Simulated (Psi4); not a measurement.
# FHOZn (SMILES [OH][Zn][F]) at PBE0/def2-TZVP

What is the vertical singlet–triplet gap of FHOZn at PBE0/def2-TZVP? 

Program for the calculation: Psi4 1.11.

## 1. The system as given

FHOZn has 4 atoms, charge 0, and is taken as a singlet. SMILES: `[OH][Zn][F]`. The coordinates come from a PBE0-D4/def2-TZVP relaxation.

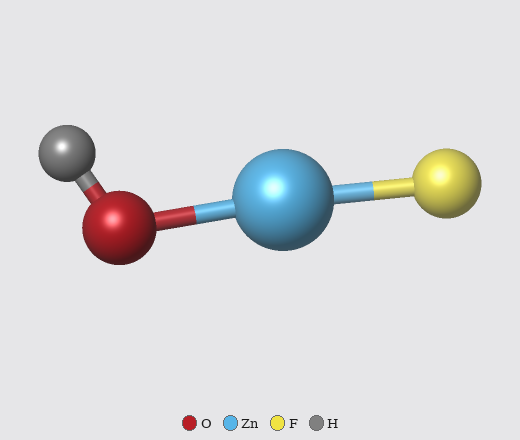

The structure, seen from a chosen angle (oxygen red, zinc blue, fluorine yellow, hydrogen grey).

## 2. The energy at PBE0/def2-TZVP

fhozn.xyz

```xyz
4
FHOZn
O     -1.142400     0.290900    -0.276000
Zn     0.408800    -0.296000     0.310600
F      1.882200    -0.937700     0.974300
H     -1.093100     0.882500    -1.029300
```

run_ase.py

```python
import numpy as np
from ase.calculators.psi4 import Psi4
from ase.io import read

atoms = read('fhozn.xyz')
calc = Psi4(atoms=atoms, method='pbe0', basis='def2-TZVP', memory='1600MB', num_threads=1, charge=0, multiplicity=1, label='fhozn')
calc.psi4.set_options({'puream': True, 'e_convergence': 1e-09, 'd_convergence': 1e-08, 'scf_type': 'pk', 'dft_radial_points': 99, 'dft_spherical_points': 590})
atoms.calc = calc

print(f'energy: {atoms.get_potential_energy():.6f} eV')
```

Launch:

```sh
$ python run_ase.py
```

fhozn.dat:

```text
=> Loading Basis Set <=

    Name: DEF2-TZVP
    Role: ORBITAL
    Keyword: BASIS

         ---------------------------------------------------------
                                   SCF
                              RKS Reference
                        1 Threads,   1525 MiB Core
         ---------------------------------------------------------

  ==> Geometry <==

    Molecular point group: c1
    Full point group: C1

    Geometry (in Angstrom), charge = 0, multiplicity = 1:

       Center              X                  Y                   Z               Mass
    ------------   -----------------  -----------------  -----------------  -----------------
         O           -1.567884464065     0.603072655984    -0.605375474381    15.994914619570
         ZN          -0.016684464065     0.016172655984    -0.018775474381    63.929142010000
         F            1.456715535935    -0.625527344016     0.644924525619    18.998403162730
         H           -1.518584464065     1.194672655984    -1.358675474381     1.007825032230

  Running in c1 symmetry.

  Rotational constants: A =     23.74460  B =      0.15103  C =      0.15007 [cm^-1]
  Rotational constants: A = 711845.34412  B =   4527.68968  C =   4499.07334 [MHz]
  Nuclear repulsion =  177.670500911699264

[... 75 lines left out ...]
    Weights Tolerance      =       1.00E-15
[... 49 lines left out ...]
   @RKS iter SAD: -1951.53672549587577   -1.95154e+03   0.00000e+00
[... 1 line left out ...]
   @RKS iter   2: -1907.73626726069801    4.45783e+01   7.98172e-02 ADIIS/DIIS
[... 1 line left out ...]
   @RKS iter   4: -1954.67527623946694   -5.72716e-01   4.33893e-03 ADIIS/DIIS
[... 1 line left out ...]
   @RKS iter   6: -1954.76338074967794   -2.06368e-02   3.08480e-04 ADIIS/DIIS
[... 1 line left out ...]
   @RKS iter   8: -1954.76380420238547   -1.60138e-04   4.36838e-05 DIIS
[... 1 line left out ...]
   @RKS iter  10: -1954.76380920614679   -5.14030e-08   5.10288e-07 DIIS
[... 1 line left out ...]
   @RKS iter  12: -1954.76380920770430   -1.15733e-10   2.69188e-08 DIIS
[... 1 line left out ...]
  Energy and wave function converged.
[... 19 lines left out ...]
      25A     -0.053657    26A      0.003249    27A      0.009865
      28A      0.056001    29A      0.127983    30A      0.158931
      31A      0.194845    32A      0.196492    33A      0.238277
[... 27 lines of this table left out ...]
     115A     43.390520   116A     56.925617

    Final Occupation by Irrep:
              A
    DOCC [    24 ]
    NA   [    24 ]
    NB   [    24 ]

  @RKS Final Energy: -1954.76380920770771

   => Energetics <=

    Nuclear Repulsion Energy =            177.6705009116992642
    One-Electron Energy =               -3080.8195950760027699
    Two-Electron Energy =                1016.5588277790216125
    DFT Exchange-Correlation Energy =     -68.1735428224259863
    Empirical Dispersion Energy =           0.0000000000000000
    VV10 Nonlocal Energy =                  0.0000000000000000
    Total Energy =                      -1954.7638092077077090

Computation Completed

Properties will be evaluated at   0.000000,   0.000000,   0.000000 [a0]

Properties computed using the SCF density matrix

 Multipole Moments:

 ------------------------------------------------------------------------------------
     Multipole            Electronic (a.u.)      Nuclear  (a.u.)        Total (a.u.)
 ------------------------------------------------------------------------------------

 L = 1.  Multiply by 2.5417464519 to convert [e a0] to [Debye]
 Dipole X            :          2.5354880           -2.7434180           -0.2079300
 Dipole Y            :         -1.1622717            1.6529198            0.4906481
 Dipole Z            :          1.2155814           -1.8153139           -0.5997325
 Magnitude           :                                                    0.8022778

 ------------------------------------------------------------------------------------

	total time  =         33 seconds =       0.55 minutes
```

The script printed:

```text
energy: -53191.832599 eV
```

It took 36 s on 1 thread of Intel Xeon Platinum 8259CL at 2.50GHz (Skylake/Cascade Lake), shared host; peak memory 0.73 GiB.

## 3. The triplet, same level

input.json

```json
{
 "schema_name": "qcschema_input",
 "schema_version": 1,
 "molecule": {
  "schema_name": "qcschema_molecule",
  "schema_version": 2,
  "symbols": ["O", "Zn", "F", "H"],
  "geometry": [-2.15882312, 0.54972133, -0.52156441, 0.77252004, -0.55935893, 0.58694893, 3.55684251, -1.77199619, 1.84116016, -2.06565963, 1.6676833, -1.9450951],
  "molecular_charge": 0,
  "molecular_multiplicity": 3,
  "fix_symmetry": "c1",
  "fix_com": true,
  "fix_orientation": true
 },
 "driver": "energy",
 "model": {
  "method": "pbe0",
  "basis": "def2-TZVP"
 },
 "keywords": {
  "reference": "uks",
  "puream": true,
  "e_convergence": 1e-09,
  "d_convergence": 1e-08,
  "scf_type": "pk",
  "dft_radial_points": 99,
  "dft_spherical_points": 590,
  "maxiter": 200
 }
}
```

Launch:

```sh
$ psi4 --qcschema input.json -n 1 --memory 1600MB
```

stdout, cut to the lines that bear on the results:

```text
[...]
  Running in c1 symmetry.
[...]
  Nuclear repulsion =  177.670501132523498
[...]
   @UKS iter   1: -1951.91875517616199   -3.82030e-01   3.59204e-02 DIIS/ADIIS
[...]
   @UKS iter  16: -1954.56820938013402   -2.55341e-10   2.70881e-08 DIIS
[...]
   @S^2 Observed:                2.004724826E+00
[...]
  @UKS Final Energy: -1954.56820938014584
   => Energetics <=
    Nuclear Repulsion Energy =            177.6705011325234977
    One-Electron Energy =               -3079.6267705928330543
    Two-Electron Energy =                1015.4933345581312096
    DFT Exchange-Correlation Energy =     -68.1052744779673702
    Empirical Dispersion Energy =           0.0000000000000000
    VV10 Nonlocal Energy =                  0.0000000000000000
    Total Energy =                      -1954.5682093801458450
[...]
 Multipole Moments:
 ------------------------------------------------------------------------------------
     Multipole            Electronic (a.u.)      Nuclear  (a.u.)        Total (a.u.)
 ------------------------------------------------------------------------------------
 L = 1.  Multiply by 2.5417464519 to convert [e a0] to [Debye]
 Dipole X            :        -37.2651458           35.8509392           -1.4142066
 Dipole Y            :         27.3223319          -26.6632797            0.6590522
 Dipole Z            :        -28.7529377           28.0612990           -0.6916388
 Magnitude           :                                                    1.7066618
[...]
```

The result, in JSON:

```text
{
 "driver": "energy",
 "model": {
  "method": "pbe0",
  "basis": "def2-TZVP"
 },
 "success": true,
 "return_result": -1954.5682093801458,
 "properties": {
  "calcinfo_nbasis": 116,
  "calcinfo_nmo": 116,
  "calcinfo_nalpha": 25,
  "calcinfo_nbeta": 23,
  "calcinfo_natom": 4,
  "nuclear_repulsion_energy": 177.6705011325235,
  "return_energy": -1954.5682093801458,
  "scf_one_electron_energy": -3079.626770592833,
  "scf_two_electron_energy": 1015.4933345581312,
  "scf_xc_energy": -68.10527447796737,
  "scf_dipole_moment": [-1.4142066386307022, 0.65905218378699, -0.6916387881971175],
  "scf_total_energy": -1954.5682093801458,
  "scf_iterations": 18
 }
}
```

Run time: 57 s. Hardware: 1 thread of Intel Xeon Platinum 8259CL at 2.50GHz (Skylake/Cascade Lake), shared host; peak memory 0.69 GiB.

## 4. Results

At PBE0/def2-TZVP:

| quantity | value |
| --- | --- |
| singlet: total energy | -1954.76381 Eh |
| singlet: dipole moment | 2.04 D |
| singlet: HOMO energy | -8.80 eV |
| singlet: LUMO energy | -1.46 eV |
| singlet: HOMO–LUMO gap | 7.34 eV |
| triplet: total energy | -1954.56821 Eh |
| triplet: dipole moment | 4.34 D |
| triplet: HOMO energy (highest over α and β) | -4.07 eV |
| triplet: ⟨S²⟩ | 2.005 |
| vertical energy of the triplet above the singlet | 5.323 eV |

**Reading.** At this shape the triplet lies 5.32 eV (514 kJ/mol) above the singlet.
